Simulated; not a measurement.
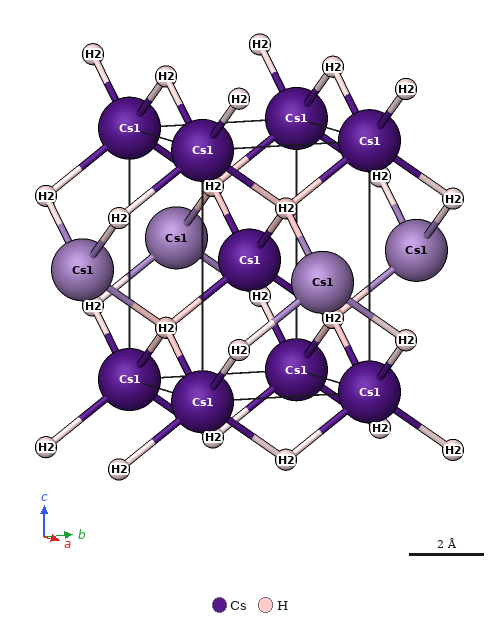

Fig. 1: The structure (ball-and-stick view of the cell 2 times as large as that of the calculation, set on its symmetry axes, seen slightly off an axis; neighbours outside the cell are drawn fainter; atoms are numbered from 1 in the order of the input). Near neighbours in the crystal (not all of them lie inside the picture): Cs has 4 H at 3.01 Å; H has 4 Cs at 3.01 Å.

**Run report: CsH, band-structure calculation**

The run: band-structure calculation of CsH (I-4m2, 2 atoms in the cell). Method and program: DFT, PBE, plane waves, PAW, no spin polarisation.

The structure was built on a prototype by a generator. The geometry comes from this level: r2SCAN (a point of a series of strains). It belongs to a series of runs on one base structure; here: uniaxial_x strain -1.6%. Figures and captions count atoms from 1; the log counts them from 0 in places.

Input file:
```yaml
crystal:
  lattice:
    - [0.0, 3.4951746506, 3.4951746506]
    - [3.4389023387, 0.0, 3.4951746506]
    - [3.4389023387, 3.4951746506, 0.0]
  atoms:
    - { symbol: Cs, position: [0.0, 0.0, 0.0] }
    - { symbol: H, position: [0.25, 0.25, 0.25] }
kpoints:
  mp_grid: { grid: [6, 6, 6] }
  band_path:
    path:
      - [0.0, 0.0, 0.0]
      - [-0.5, -0.5, 0.0]
      - [-0.375, -0.375, 0.25]
      - [-0.375, 0.0, 0.375]
      - [0.0, 0.0, 0.5]
      - [-0.5, -0.25, 0.25]
      - [-0.5, 0.25, -0.25]
      - [0.5, 0.0, 0.5]
    npoints: 1
hamiltonian:
  xc: pbe
scf:
  occupations: { method: fermi_dirac, width: 0.02 }
  n_extra_bands: 4
output:
  forces: true
  stress: true
  eigenvalues: true
  write_density: true
  write_potential: true
  elf: true
  volumetric_format: npy
```

Machine: 4 threads of Arm Neoverse N1, 98 GiB of memory available, shared host.

Run as:
```bash
dft run input.yaml --threads 4 --pin off --max-ram 3686MiB --backend cpu --events-out ev --progress --plain --runs-dir out
```

Log:
```
scf.n_extra_bands = 4 over 5 filled bands (N_el = 10.0): the run solves 9 bands
Engine: dft, aarch64-unknown-linux-gnu
Pseudopotentials: kind: paw
Pseudopotential: Cs, paw, valence charge 9, recommended cutoff 420 eV (normal), Cs.paw
Pseudopotential: H, paw, valence charge 1, recommended cutoff 420 eV (normal), H.paw
Functional definition: PBE
  parameter kappa = 0.804
  parameter beta = 0.06672455060314922
  exchange = pbe_x(kappa = kappa, mu = beta*pi^2/3)
  correlation = pbe_c(beta = beta)
Crystal: 2 atoms, lattice volume = 84.021 Å³
Basis set: ecut = 420 eV, 1647 PW (Γ), exchange–correlation on 72×72×72 points (8 copies of the dense FFT grid, shifted against one another)
Bands: 9, of which v1, the nominal top of the filled ones, is band 5 counted from 1 (4 counted from 0)
Symmetry: 8 space group operations
Space group: I-4m2 (ITA 119), of the structure as read, at distance tolerance 4.4e-5 Å
k-points: 30 of 216 (time reversal used)
Non-local potential: Cs, projectors of the file, l = 0: 3, l = 1: 2, l = 2: 2, l = 3: 2
Non-local potential: H, projectors of the file, l = 0: 2, l = 1: 1
PAW form: soft (Blöchl's): semilocal exchange-correlation on the pseudo side does not see the compensation charge
PAW one-centre angular grid: Cs, 194 points (default); XC on 64 Gauss nodes
PAW one-centre angular grid: H, 110 points (default); XC on 64 Gauss nodes
Initial density: superposition of atomic densities (neutral atoms: chi_scale 0, normalization atom), corrected by the library's trained network
Initial wavefunctions: pseudopotential atomic-orbital guess
Functional: x = pbe(κ = 0.804, μ = 0.2195149727645171), c = pbe(β = 0.06672455060314922)
SCF iter   1: F=—  HF=-5686.846444 eV  |F-HF|=—  |Δ(HF+E_count)|=         —  Δρ=1.05e-3  dr2=1.54e-3  ethr=1.77e-3  ⟨swp⟩=6.2  Hψ=2316  notcnv=0
preconditioner: auto → none  [insulator: Δε(μ)=2.868 eV  Ē_g=11.070 eV  σ=0.020 eV  W_gap=1.00  n_scr=14 (ndim 8)  ℏωp=11.5 eV  f_vac=0.158  D(μ)=0.00/eV (n_scr^D=0)  ε∞_Penn≈2.1]
SCF iter   2: F=—  HF=-5686.847286 eV  |F-HF|=—  |Δ(HF+E_count)|=   8.42e-4  Δρ=4.67e-4  dr2=1.94e-4  ethr=1.54e-5  ⟨swp⟩=2.5  Hψ=745  notcnv=0
SCF iter   3: F=—  HF=-5686.847590 eV  |F-HF|=—  |Δ(HF+E_count)|=   3.04e-4  Δρ=1.39e-4  dr2=2.03e-5  ethr=1.94e-6  ⟨swp⟩=2.9  Hψ=517  notcnv=0
SCF iter   4: F=—  HF=-5686.847640 eV  |F-HF|=—  |Δ(HF+E_count)|=   4.96e-5  Δρ=2.31e-5  dr2=3.10e-7  ethr=2.03e-7  ⟨swp⟩=2.1  Hψ=447  notcnv=0
iter 5 did not close the SCF: its close was put off for the readings that it lacked (scf_convergence_deferred on its scf_iter line)
SCF iter   5: F=-5686.847640 eV  HF=-5686.847640 eV  |F-HF|=7.61e-8  |Δ(HF+E_count)|=   4.17e-7  Δρ=6.60e-6  dr2=4.88e-8  ethr=3.10e-9  ⟨swp⟩=2.2  Hψ=407  notcnv=0
SCF iter   6: F=-5686.847640 eV  HF=-5686.847640 eV  |F-HF|=1.36e-8  |Δ(HF+E_count)|=   7.56e-8  Δρ=2.89e-6  dr2=8.76e-9  ethr=4.88e-10  ⟨swp⟩=6.0  Hψ=1393  notcnv=0
SCF 1 converged in 6 iterations: F = -5686.847640 eV  dr2 = 8.76e-9
  greatest PAW one-centre occupation: 0.927 electrons in one spin orbital (limit 2), on the Cs atom at site 0 (counted from 0), in its partial waves of l = 0
NSCF: frozen V_eff on 8 k-points
SCF converged after 6 iterations
Free energy (F): -5686.847640 eV
Harris-Foulkes:  -5686.847640 eV  (|F-HF|=1.36e-8)
Internal energy: -5686.847640 eV  (E = F + TS)
E sigma→0 (E₀):  -5686.847640 eV
Fermi energy:    2.949231 eV
--- Per-component energies (eV) ---
  E_band       = -75.222616
  E_kinetic    = 155.302256
  E_local      = -335.051233  (includes V_loc(G=0)·N_el)
  E_nonlocal   = 31.446321
  E_hartree    = 116.189387
  E_xc         = -183.321611
  E_vxc        = -138.042681  (∫ρ·V_xc dr)
  E_paw        = -5067.135298  (= ΣΔE_a)
  E_vpaw       = -21.254956  (= ΣTr[D̂ρ^β])
  E_aug_tail   = -0.001076  (compensation charges beyond the density's cutoff)
  E_ewald      = -404.276386
  E_smearing   = -0.000000  (= −TS)
  E_closure    = 0.000000  (closes the sum)
  Σ components = -5686.847640   (vs F -5686.847640, Δ=0.00e0)
--- Forces (eV/Å), atoms counted from 1 ---
  atom   1  Cs     0.00000000     0.00000000    -0.00000000
  atom   2  H      0.00000000     0.00000000    -0.00000000
  max |Σ_I F_I| component: 5.59e-17 eV/Å
--- Stress (GPa, compression-positive) ---
        0.146147       0.000000       0.000000
        0.000000       0.131093      -0.000000
        0.000000      -0.000000       0.131093
  P = ⅓ Tr σ = 0.1361 GPa (1.361 kbar)
--- Band table (eV; the first three rows and the last of 30) ---
  k-point 0: bands = ["-19.5919", "-6.2652", "-6.2610", "-6.2610", "0.4298", "5.6904", "6.5787", "6.5787", "6.6426"]
  k-point 1: bands = ["-19.5850", "-6.3744", "-6.2753", "-6.2747", "0.6688", "5.0563", "6.7210", "6.7752", "7.5747"]
  k-point 2: bands = ["-19.5712", "-6.5818", "-6.3017", "-6.2983", "1.0672", "4.9095", "6.6314", "6.7202", "7.9920"]
  k-point 29: bands = ["-19.5557", "-6.6041", "-6.4553", "-6.4080", "1.5014", "4.8179", "5.7942", "7.1809", "9.2782"]
```

File bands.tsv:
```
# k_distance	band_0	band_1	band_2	band_3	band_4	band_5	band_6	band_7	band_8
# fermi_ev = 2.949231
# lock_threshold_ev = 1e-6
# [0, 0, 0] at k_distance = 0.000000
# [-0.5, -0.5, 0] at k_distance = 0.898837
# [-0.375, -0.375, 0.25] at k_distance = 1.219235
# [-0.375, 0, 0.375] at k_distance = 1.775678
# [0, 0, 0.5] at k_distance = 2.327613
# [-0.5, -0.25, 0.25] at k_distance = 2.963187
# [-0.5, 0.25, -0.25] at k_distance = 4.234334
# [0.5, 0, 0.5] at k_distance = 6.089132
# levels_relative_to = fermi_ev
# free_energy_ev = -5686.847640
# largest_residual_norms_ev = 7.816e-4 3.505e-4 2.794e-4 3.227e-4 7.747e-4 1.112e-3 5.917e-4 1.629e-3 2.464e-3
0.000000	-22.541108	-9.214428	-9.210270	-9.210270	-2.519451	2.741163	3.629445	3.629445	3.693327
0.898837	-22.504988	-9.615610	-9.352459	-9.336316	-1.478244	1.413008	2.900777	6.119798	6.179780
1.219235	-22.505499	-9.548310	-9.438689	-9.316082	-1.470130	1.915915	2.779863	4.791390	5.066054
1.775678	-22.505499	-9.548310	-9.438689	-9.316082	-1.470130	1.915915	2.779863	4.791390	5.066054
2.327613	-22.513474	-9.627977	-9.264333	-9.258871	-1.740172	2.223667	3.540064	3.631167	4.885522
2.963187	-22.504934	-9.509667	-9.450162	-9.358804	-1.437559	2.116134	2.826341	3.752197	6.423037
4.234334	-22.504934	-9.509667	-9.450162	-9.358804	-1.437559	2.116134	2.826341	3.752197	6.423037
6.089132	-22.504988	-9.615610	-9.352459	-9.336316	-1.478244	1.413008	2.900777	6.119798	6.179781
```

File rho_z.tsv:
```
# z_ang	rho[e/angstrom^3]
# format = dft-planar-average/11
# lattice	0.000000000	3.495174651	3.495174651
# lattice	3.438902339	0.000000000	3.495174651
# lattice	3.438902339	3.495174651	0.000000000
# sites	2
# site	55	0.000000000	0.000000000	0.000000000
# site	1	1.719451169	1.747587325	1.747587325
0.000000	2.219044e-1
0.136203	2.244473e-1
0.272405	2.274212e-1
0.408608	2.291277e-1
0.544810	2.271235e-1
0.681013	2.194289e-1
0.817216	2.056041e-1
0.953418	1.871899e-1
1.089621	1.662170e-1
1.225824	1.431859e-1
1.362026	1.185519e-1
1.498229	9.480628e-2
1.634431	7.449669e-2
1.770634	5.821388e-2
1.906837	4.553323e-2
2.043039	3.586406e-2
2.179242	2.855008e-2
2.315445	2.310702e-2
2.451647	1.919773e-2
2.587850	1.663069e-2
2.724052	1.539019e-2
2.860255	1.556390e-2
2.996458	1.744476e-2
3.132660	2.155428e-2
3.268863	2.864195e-2
3.405065	3.972594e-2
3.541268	5.585574e-2
3.677471	7.765692e-2
3.813673	1.046060e-1
3.949876	1.344073e-1
4.086079	1.633163e-1
4.222281	1.874080e-1
4.358484	2.042381e-1
4.494686	2.138377e-1
4.630889	2.182299e-1
4.767092	2.201672e-1
```

File v_z.tsv:
```
# z_ang	v_es[eV]	v_tot[eV]
# format = dft-planar-average/11
# xc	pbe
# density_cutoff_ev	1680
# datasets	Cs=:simpson_from_first_knot:soft	H=:simpson_from_first_knot:soft
# lattice	0.000000000	3.495174651	3.495174651
# lattice	3.438902339	0.000000000	3.495174651
# lattice	3.438902339	3.495174651	0.000000000
# sites	2
# site	55	0.000000000	0.000000000	0.000000000
# site	1	1.719451169	1.747587325	1.747587325
0.000000	-1.036177e0	-9.609078e0
0.136203	-9.217273e-1	-9.568033e0
0.272405	-7.309794e-1	-9.362878e0
0.408608	-4.672882e-1	-9.014058e0
0.544810	-1.312008e-1	-8.525026e0
0.681013	2.851248e-1	-7.902941e0
0.817216	7.004954e-1	-7.254970e0
0.953418	1.139833e0	-6.548604e0
1.089621	1.692356e0	-5.697932e0
1.225824	2.366706e0	-4.687381e0
1.362026	3.143060e0	-3.528153e0
1.498229	3.874362e0	-2.397721e0
1.634431	4.494617e0	-1.367559e0
1.770634	4.921665e0	-5.352482e-1
1.906837	5.145169e0	6.020329e-2
2.043039	5.273293e0	5.432438e-1
2.179242	5.321520e0	9.130245e-1
2.315445	5.306141e0	1.195091e0
2.451647	5.237530e0	1.426986e0
2.587850	5.126358e0	1.537984e0
2.724052	4.976732e0	1.564238e0
2.860255	4.792959e0	1.585952e0
2.996458	4.573143e0	1.393874e0
3.132660	4.314344e0	8.703665e-1
3.268863	4.005787e0	1.863160e-1
3.405065	3.629583e0	-6.019844e-1
3.541268	3.131503e0	-1.556646e0
3.677471	2.473405e0	-2.670556e0
3.813673	1.709424e0	-3.904664e0
3.949876	9.498382e-1	-5.147792e0
4.086079	2.874272e-1	-6.286108e0
4.222281	-2.334446e-1	-7.286794e0
4.358484	-6.118240e-1	-8.112440e0
4.494686	-8.651289e-1	-8.748695e0
4.630889	-1.013293e0	-9.211190e0
4.767092	-1.067843e0	-9.491943e0
```

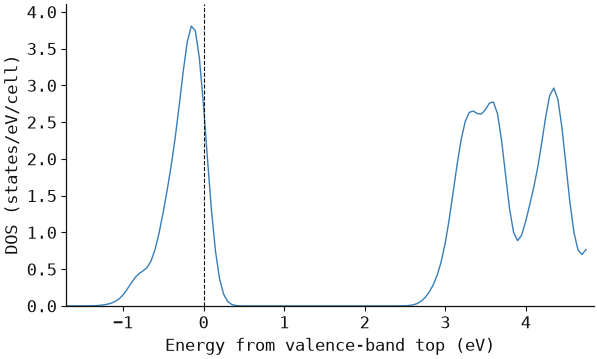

Fig. 2: Density of states (the curve is built from the levels of the k mesh with Gaussians 0.3 eV wide, which also blur the band edges), with energies from the valence-band top. There is a gap of 2.86 eV on the k-point mesh. Small ripples come from the finite k-point mesh.

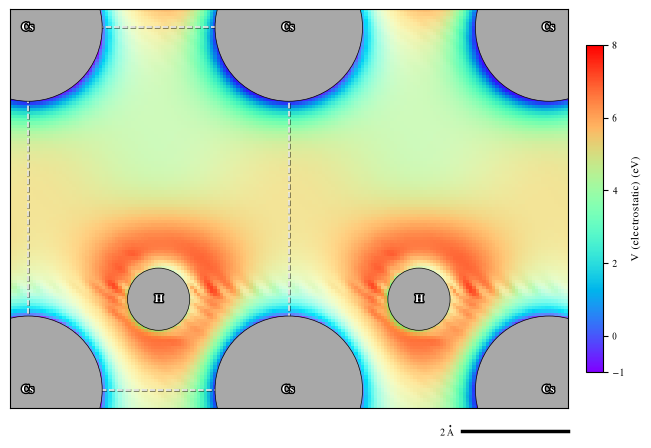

Fig. 3: Electrostatic potential energy of an electron on the (010) plane of the conventional cell. Grey discs, where drawn, cover atomic cores. The section cuts through Cs and H sites. Outside the cores the potential energy rises away from the atoms and is highest about 1.0 Å from the nearest atoms; outside the discs it spans about 8 eV, and its zero is arbitrary. In a PAW calculation such maps are meaningful between the atoms, not at the nuclei.

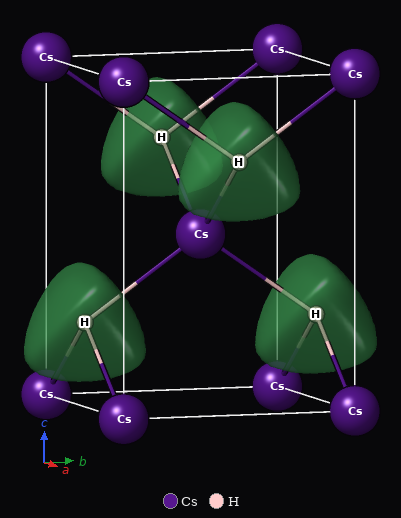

Fig. 4: Isosurface of the electron localisation function at 0.8 (green), seen slightly off an axis. Core shells and regions of very low density are left out. Sticks mark near contacts. The outline is the cell set on symmetry axes. Along the contacts the grid gives the following. Cs–H (3.01 Å): the ELF climbs to about 1 towards the hydrogen, as it does in any bond to H.

Summary:

```json
{"quantity": "outcome", "value": "converged"}
{"quantity": "space group (tolerance 0.01 Å)", "value": "I-4m2 (119)"}
{"quantity": "electrons treated", "value": "10"}
{"quantity": "free energy", "value": "−5686.8476 eV"}
{"quantity": "Fermi energy", "value": "2.949 eV"}
{"quantity": "gap on the k-point mesh", "value": "2.86 eV"}
{"quantity": "pressure", "value": "0.14 GPa"}
{"quantity": "largest force (length of the vector)", "value": "under 0.001 eV/Å"}
{"quantity": "wall time", "value": "2.3 s (CPU time 7.5 s)"}
{"quantity": "peak memory", "value": "0.37 GiB"}
```
